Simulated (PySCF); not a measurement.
# C7H11NSi: what the fields show

```csv
atom,x (Å),y (Å),z (Å)
C,0.7524,-2.5304,-1.0186
C,0.5286,-1.4032,-0.6741
C,0.2495,-0.0668,-0.2237
N,-0.6643,0.0350,0.9022
C,-0.6999,-0.9923,1.9033
C,-1.8303,-0.8089,0.9653
C,-0.2426,0.8867,-1.3400
C,0.5212,2.1644,-0.9492
Si,1.6755,1.1759,0.2049
H,0.9673,-3.5051,-1.3436
H,-0.7901,-0.6405,2.9229
H,-0.0734,-1.8695,1.7775
H,-1.9734,-1.5574,0.1923
H,-2.7369,-0.3256,1.3057
H,-1.3272,0.9956,-1.3399
H,0.0712,0.5166,-2.3157
H,0.9593,2.6885,-1.7952
H,-0.1213,2.8666,-0.4231
H,1.7485,1.5387,1.6141
H,2.9807,0.8423,-0.3683
```

Geometry: GFN2-xTB.

All numbers below come from PySCF, PBE0/pcSseg-1, SCF density, gas phase, non-relativistic.

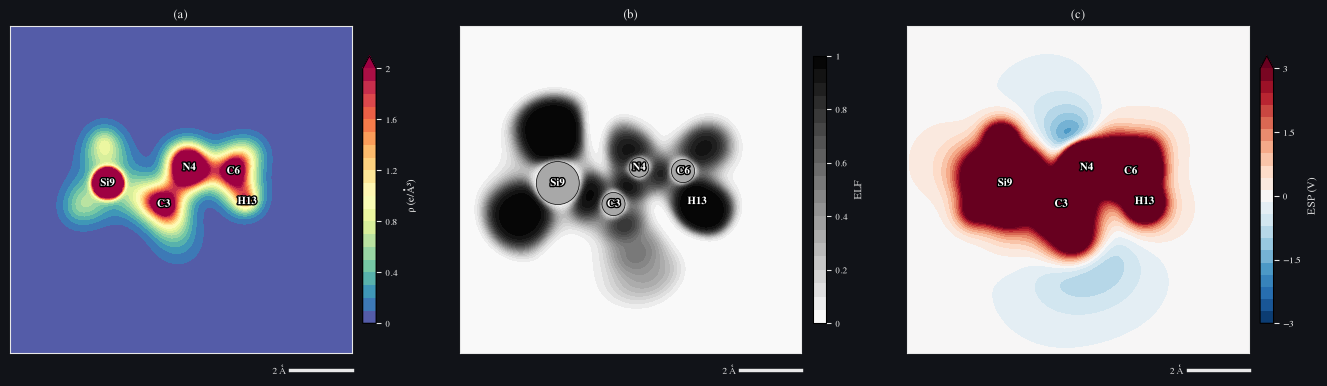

Figure 1. (a) electron density; (b) ELF; (c) molecular electrostatic potential on the plane of atoms N4, C3 and Si9. Grey discs cover the atomic cores in the ELF map.

Q: Read the bonding off the picture.

A:
- Atoms in the plane: C, N, Si and H.
- C–N (1.45 Å): ρ at the midpoint is about 1.9 e/Å³; the ELF peaks at about 0.90 between the atoms: a shared electron pair.
- The ELF also peaks beside N4, away from the bonds: lone-pair regions.
- In this plane, outside the dense part of the molecule, the potential is most negative (−1.6 V) near N4.

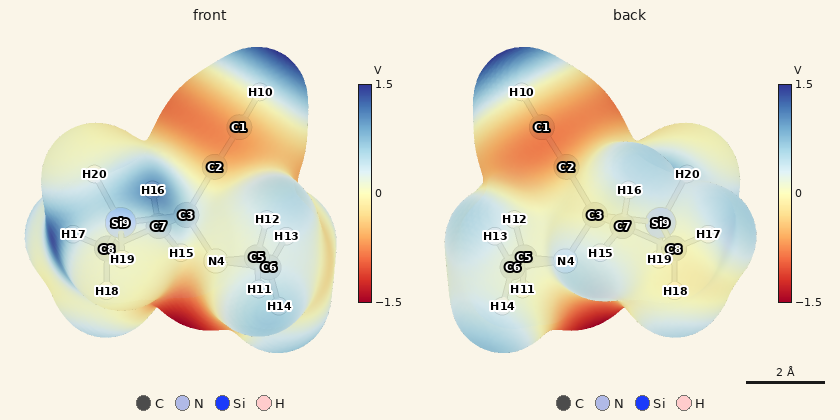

Figure 2. The molecular electrostatic potential painted on the density surface at 0.002 e/bohr³, seen from the front and from behind; red is negative and blue positive.

Q: Describe the electrostatic potential map.

A: The most negative region (about −1.5 V) lies over N4, the most positive (about +1.4 V) over Si9 and H10. N4 is a likely acceptor of a hydrogen bond.

Q: What dipole moment does the calculation give?

A: Its dipole moment is 0.25 D.

Time and hardware: the PBE0/pcSseg-1 NMR shielding run behind this (20 atoms in its input) took 94 s of wall time on one thread of Arm Neoverse N1, with a peak memory of 1 GiB. The host was shared with other jobs.
